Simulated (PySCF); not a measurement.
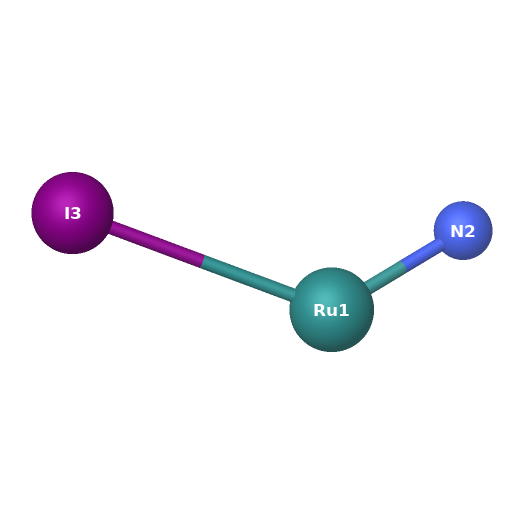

Numbered structure. The species is neutral and a spin singlet. The computed structure is the end point of a B3LYP/def2-SVP with core potentials optimisation. Other spin states may lie lower.

List the bonds and their lengths.

| bond | length (Å) |
| --- | --- |
| Ru1–N2 | 1.556 |
| Ru1–I3 | 2.621 |

The calculation behind this (3 atoms in its input) needed 25 s of wall time on 4 threads (processor not recorded).
